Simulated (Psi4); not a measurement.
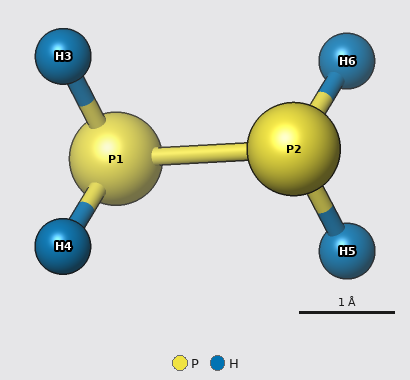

Fig. 1: The input geometry (ball-and-stick view, seen on its broad side; atoms are numbered from 1 in the order of the input).

## Frequency calculation of P2H4 (part 1 of 2)

System: P2H4.
Method: HF/pcSseg-1, RHF (Psi4 1.11).

The geometry comes from this level: GFN2-xTB.

### Log
```
Psi4 1.11 release

gradient() will perform analytic gradient computation.

   => Loading Basis Set <=

    Name: PCSSEG-1
    Role: ORBITAL
    Keyword: BASIS

         ---------------------------------------------------------
                                   SCF
                              RHF Reference
                        1 Threads,   1525 MiB Core
         ---------------------------------------------------------

  ==> Geometry <==

    Molecular point group: c1
    Full point group: C1

    Geometry (in Bohr), charge = 0, multiplicity = 1:

       Center              X                  Y                   Z               Mass
    ------------   -----------------  -----------------  -----------------  -----------------
         P           -0.535405481395    -0.328916724594    -1.935503835859    30.973761998420
         P            0.535483418605     0.328594585406     1.935089904141    30.973761998420
         H           -3.095833201395     0.123067975406    -1.483689215859     1.007825032230
         H           -0.835153841395    -2.926666534594    -1.596430275859     1.007825032230
         H            3.097347328605    -0.115850104594     1.494254594141     1.007825032230
         H            0.831244448605     2.929349055406     1.598586374141     1.007825032230

  Running in c1 symmetry.

  Rotational constants: A =      2.23565  B =      0.20788  C =      0.20635 [cm^-1]
  Rotational constants: A =  67023.20681  B =   6232.11898  C =   6186.35604 [MHz]
  Nuclear repulsion =   91.209731401544900

  Charge       = 0
  Multiplicity = 1
  Electrons    = 34
  Nalpha       = 17
  Nbeta        = 17

  ==> Algorithm <==

  SCF Algorithm Type is DF.
  DIIS enabled.
  MOM disabled.
  Fractional occupation disabled.
  Guess Type is SAD.
  Energy threshold   = 1.00e-08
  Density threshold  = 1.00e-08
  Integral threshold = 1.00e-12

  ==> Primary Basis <==

  Basis Set: PCSSEG-1
    Blend: PCSSEG-1
    Number of shells: 32
    Number of basis functions: 68
    Number of Cartesian functions: 70
    Spherical Harmonics?: true
    Max angular momentum: 2

   => Loading Basis Set <=

    Name: (PCSSEG-1 AUX)
    Role: JKFIT
    Keyword: DF_BASIS_SCF

  ==> Integral Setup <==

  DFHelper Memory: AOs need 0.013 GiB; user supplied 1.118 GiB.
  SCF_SUBTYPE=INCORE selected. In-core MEM_DF algorithm will be used.
  Using in-core AOs.

  ==> MemDFJK: Density-Fitted J/K Matrices <==

    J tasked:                   Yes
    K tasked:                   Yes
    wK tasked:                   No
    Memory [MiB]:              1144
    Algorithm:                 Core
    Schwarz Cutoff:           1E-12
    Mask sparsity (%):       1.9031
    Fitting Condition:        1E-10

   => Auxiliary Basis Set <=

  Basis Set: (PCSSEG-1 AUX)
    Blend: DEF2-UNIVERSAL-JKFIT
    Number of shells: 100
    Number of basis functions: 328
    Number of Cartesian functions: 390
    Spherical Harmonics?: true
    Max angular momentum: 4

  Minimum eigenvalue in the overlap matrix is 7.4737326549E-03.
  Reciprocal condition number of the overlap matrix is 1.6250553250E-03.
    Using symmetric orthogonalization.

  ==> Pre-Iterations <==

  SCF Guess: Superposition of Atomic Densities via on-the-fly atomic UHF (no occupation information).

   -------------------------
    Irrep   Nso     Nmo
   -------------------------
     A         68      68
   -------------------------
    Total      68      68
   -------------------------

  ==> Iterations <==

                           Total Energy        Delta E     RMS |[F,P]|

   @DF-RHF iter SAD:  -683.44913090677539   -6.83449e+02   0.00000e+00
   @DF-RHF iter   1:  -683.69785770163730   -2.48727e-01   4.17569e-03 DIIS/ADIIS
   @DF-RHF iter   2:  -683.73909352752298   -4.12358e-02   1.13960e-03 DIIS/ADIIS
   @DF-RHF iter   3:  -683.74251433835866   -3.42081e-03   3.20865e-04 DIIS/ADIIS
   @DF-RHF iter   4:  -683.74324452713654   -7.30189e-04   5.47749e-05 DIIS
   @DF-RHF iter   5:  -683.74326537860577   -2.08515e-05   1.37449e-05 DIIS
   @DF-RHF iter   6:  -683.74326683422191   -1.45562e-06   2.99565e-06 DIIS
   @DF-RHF iter   7:  -683.74326691279884   -7.85769e-08   7.84052e-07 DIIS
   @DF-RHF iter   8:  -683.74326691773456   -4.93571e-09   1.26408e-07 DIIS
   @DF-RHF iter   9:  -683.74326691789622   -1.61663e-10   2.39783e-08 DIIS
   @DF-RHF iter  10:  -683.74326691790259   -6.36646e-12   4.21510e-09 DIIS
  Energy and wave function converged.

  ==> Post-Iterations <==

    Orbital Energies [Eh]
    ---------------------

    Doubly Occupied:

       1A    -79.958348     2A    -79.958285     3A     -7.489610
       4A     -7.489397     5A     -5.393551     6A     -5.393427
       7A     -5.393340     8A     -5.393142     9A     -5.392298
      10A     -5.392127    11A     -0.925060    12A     -0.784415
      13A     -0.566339    14A     -0.504467    15A     -0.471347
      16A     -0.454992    17A     -0.340606

    Virtual:

      18A      0.130830    19A      0.137215    20A      0.145726
      21A      0.167586    22A      0.188157    23A      0.374403
      24A      0.379794    25A      0.445251    26A      0.478219
      27A      0.526242    28A      0.604797    29A      0.674060
      30A      0.685318    31A      0.688008    32A      0.691442
      33A      0.734453    34A      0.736184    35A      0.738322
      36A      0.800299    37A      0.811572    38A      0.974413
      39A      1.010404    40A      1.011852    41A      1.070142
      42A      1.250063    43A      1.275262    44A      1.368646
      45A      2.147179    46A      2.150716    47A      2.207864
      48A      2.230045    49A      2.275968    50A      2.370930
      51A      2.387938    52A      2.402039    53A      2.866714
      54A      2.880425    55A      2.963096    56A      2.968717
      57A      3.747577    58A      3.945607    59A      4.014148
      60A      4.073938    61A      4.151927    62A      4.225908
      63A     18.739156    64A     18.849575    65A     18.877725
      66A     18.907537    67A     18.936743    68A     19.022163

    Final Occupation by Irrep:
              A
    DOCC [    17 ]
    NA   [    17 ]
    NB   [    17 ]

  @DF-RHF Final Energy:  -683.74326691790259

   => Energetics <=

    Nuclear Repulsion Energy =             91.2097314015449001
    One-Electron Energy =               -1127.3044928520125723
    Two-Electron Energy =                 352.3514945325649137
    Total Energy =                       -683.7432669179027016

Computation Completed

Properties will be evaluated at   0.000000,   0.000000,   0.000000 [a0]

Properties computed using the SCF density matrix

 Multipole Moments:

 ------------------------------------------------------------------------------------
     Multipole            Electronic (a.u.)      Nuclear  (a.u.)        Total (a.u.)
 ------------------------------------------------------------------------------------

 L = 1.  Multiply by 2.5417464519 to convert [e a0] to [Debye]
 Dipole X            :          0.0019321           -0.0012262            0.0007059
 Dipole Y            :         -0.0057903            0.0050683           -0.0007220
 Dipole Z            :         -0.0072259            0.0065125           -0.0007134
 Magnitude           :                                                    0.0012363

 ------------------------------------------------------------------------------------

	total time  =          1 seconds =       0.02 minutes

         ------------------------------------------------------------
                                   SCF GRAD
         ------------------------------------------------------------

  ==> Geometry <==

    Molecular point group: c1
    Full point group: C1

    Geometry (in Bohr), charge = 0, multiplicity = 1:

       Center              X                  Y                   Z               Mass
    ------------   -----------------  -----------------  -----------------  -----------------
         P           -0.535405481395    -0.328916724594    -1.935503835859    30.973761998420
         P            0.535483418605     0.328594585406     1.935089904141    30.973761998420
         H           -3.095833201395     0.123067975406    -1.483689215859     1.007825032230
         H           -0.835153841395    -2.926666534594    -1.596430275859     1.007825032230
         H            3.097347328605    -0.115850104594     1.494254594141     1.007825032230
         H            0.831244448605     2.929349055406     1.598586374141     1.007825032230

  Nuclear repulsion =   91.209731401544900

  ==> Basis Set <==

  Basis Set: PCSSEG-1
    Blend: PCSSEG-1
    Number of shells: 32
    Number of basis functions: 68
    Number of Cartesian functions: 70
    Spherical Harmonics?: true
    Max angular momentum: 2

  ==> DFJKGrad: Density-Fitted SCF Gradients <==

    Gradient:                    1
    J tasked:                  Yes
    K tasked:                  Yes
    wK tasked:                  No
    Integrals threads:           1
    Memory [MiB]:             1144
    Schwarz Cutoff:          1E-12
    Fitting Condition:       1E-10

   => Auxiliary Basis Set <=

  Basis Set: (PCSSEG-1 AUX)
    Blend: DEF2-UNIVERSAL-JKFIT
    Number of shells: 100
    Number of basis functions: 328
    Number of Cartesian functions: 390
    Spherical Harmonics?: true
    Max angular momentum: 4

  -Total Gradient:
     Atom            X                  Y                   Z
    ------   -----------------  -----------------  -----------------
       1        0.008097400020     0.004880958967     0.018639890422
       2       -0.007864283144    -0.005573873919    -0.018878179605
       3        0.006677258461    -0.003862282961     0.003347840283
       4       -0.001584059827     0.007866073861     0.003609549456
       5       -0.007059490122     0.004001455211    -0.003086277887
       6        0.001733174615    -0.007312331158    -0.003632822670

	total time  =          1 seconds =       0.02 minutes

  Based on options and gradient (rms=8.09E-03), recommend projecting translations and projecting rotations.
hessian() will perform analytic frequency computation.

   => Loading Basis Set <=

    Name: PCSSEG-1
    Role: ORBITAL
    Keyword: BASIS

         ---------------------------------------------------------
                                   SCF
                              RHF Reference
                        1 Threads,   1525 MiB Core
         ---------------------------------------------------------

  ==> Geometry <==

    Molecular point group: c1
    Full point group: C1

    Geometry (in Bohr), charge = 0, multiplicity = 1:

       Center              X                  Y                   Z               Mass
    ------------   -----------------  -----------------  -----------------  -----------------
         P           -0.535405481395    -0.328916724594    -1.935503835859    30.973761998420
         P            0.535483418605     0.328594585406     1.935089904141    30.973761998420
         H           -3.095833201395     0.123067975406    -1.483689215859     1.007825032230
         H           -0.835153841395    -2.926666534594    -1.596430275859     1.007825032230
         H            3.097347328605    -0.115850104594     1.494254594141     1.007825032230
         H            0.831244448605     2.929349055406     1.598586374141     1.007825032230

  Running in c1 symmetry.

  Rotational constants: A =      2.23565  B =      0.20788  C =      0.20635 [cm^-1]
  Rotational constants: A =  67023.20681  B =   6232.11898  C =   6186.35604 [MHz]
  Nuclear repulsion =   91.209731401544900

  Charge       = 0
  Multiplicity = 1
  Electrons    = 34
  Nalpha       = 17
  Nbeta        = 17

  ==> Algorithm <==

  SCF Algorithm Type is DF.
  DIIS enabled.
  MOM disabled.
  Fractional occupation disabled.
  Guess Type is SAD.
  Energy threshold   = 1.00e-08
  Density threshold  = 1.00e-08
  Integral threshold = 1.00e-12

  ==> Primary Basis <==

  Basis Set: PCSSEG-1
    Blend: PCSSEG-1
    Number of shells: 32
    Number of basis functions: 68
    Number of Cartesian functions: 70
    Spherical Harmonics?: true
    Max angular momentum: 2

   => Loading Basis Set <=

    Name: (PCSSEG-1 AUX)
    Role: JKFIT
    Keyword: DF_BASIS_SCF

  ==> Integral Setup <==

  DFHelper Memory: AOs need 0.013 GiB; user supplied 1.118 GiB.
  SCF_SUBTYPE=INCORE selected. In-core MEM_DF algorithm will be used.
  Using in-core AOs.

  ==> MemDFJK: Density-Fitted J/K Matrices <==

    J tasked:                   Yes
    K tasked:                   Yes
    wK tasked:                   No
    Memory [MiB]:              1144
    Algorithm:                 Core
    Schwarz Cutoff:           1E-12
    Mask sparsity (%):       1.9031
    Fitting Condition:        1E-10

   => Auxiliary Basis Set <=

  Basis Set: (PCSSEG-1 AUX)
    Blend: DEF2-UNIVERSAL-JKFIT
    Number of shells: 100
    Number of basis functions: 328
    Number of Cartesian functions: 390
    Spherical Harmonics?: true
    Max angular momentum: 4

  Minimum eigenvalue in the overlap matrix is 7.4737326549E-03.
  Reciprocal condition number of the overlap matrix is 1.6250553250E-03.
    Using symmetric orthogonalization.

  ==> Pre-Iterations <==

  SCF Guess: Superposition of Atomic Densities via on-the-fly atomic UHF (no occupation information).

   -------------------------
    Irrep   Nso     Nmo
   -------------------------
     A         68      68
   -------------------------
    Total      68      68
   -------------------------

  ==> Iterations <==

                           Total Energy        Delta E     RMS |[F,P]|

   @DF-RHF iter SAD:  -683.44913090705495   -6.83449e+02   0.00000e+00
   @DF-RHF iter   1:  -683.69785770192198   -2.48727e-01   4.17569e-03 DIIS/ADIIS
   @DF-RHF iter   2:  -683.73909352780993   -4.12358e-02   1.13960e-03 DIIS/ADIIS
   @DF-RHF iter   3:  -683.74251433864481   -3.42081e-03   3.20865e-04 DIIS/ADIIS
   @DF-RHF iter   4:  -683.74324452742314   -7.30189e-04   5.47749e-05 DIIS
   @DF-RHF iter   5:  -683.74326537889260   -2.08515e-05   1.37449e-05 DIIS
   @DF-RHF iter   6:  -683.74326683450863   -1.45562e-06   2.99565e-06 DIIS
   @DF-RHF iter   7:  -683.74326691308499   -7.85764e-08   7.84052e-07 DIIS
   @DF-RHF iter   8:  -683.74326691802071   -4.93571e-09   1.26408e-07 DIIS
   @DF-RHF iter   9:  -683.74326691818248   -1.61776e-10   2.39783e-08 DIIS
   @DF-RHF iter  10:  -683.74326691818874   -6.25278e-12   4.21510e-09 DIIS
  Energy and wave function converged.

  ==> Post-Iterations <==

    Orbital Energies [Eh]
    ---------------------

    Doubly Occupied:
```

Run time: the Psi4 run behind this (6 atoms in its input) took 15 s on one thread of Intel Xeon at 2.6 GHz (Ice Lake). Command: `psi4 --qcschema job.json -n 1 --memory 1600MB`. The host was shared with other jobs.
